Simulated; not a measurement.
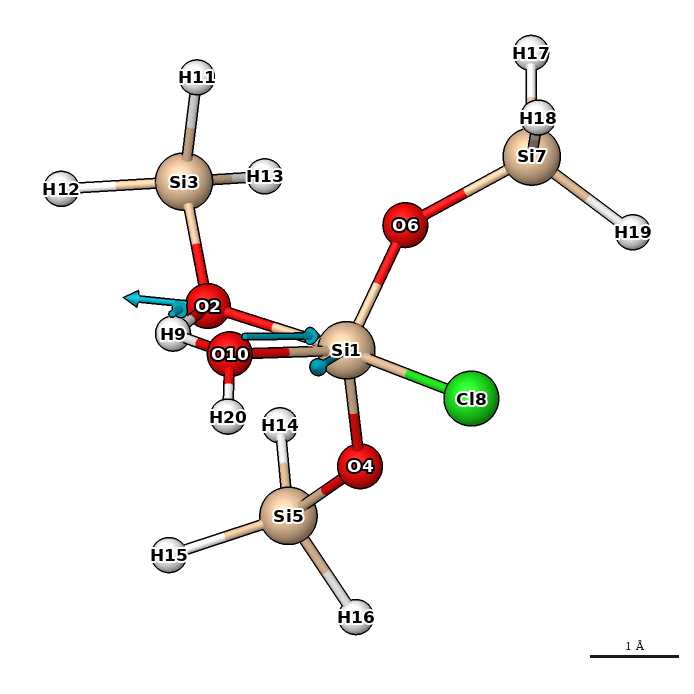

Arrows show the forces on the atoms, 2 Å of arrow for 1 eV/Å; forces under a tenth of the largest aren't drawn. Level of theory: PBE0-D4/def2-SVP.

Q: Along which bond is the force strongest?

A: Si1–O10, now 1.846 Å: the forces pull its atoms together, so a first step downhill shortens it.

The PBE0-D4/def2-SVP run behind this (20 atoms in its input) needed 4.3 min of wall time on one NVIDIA H100 GPU, with 4 threads of AMD EPYC 7R13. The host and GPU were shared, so the time is rough. The program was a development build.
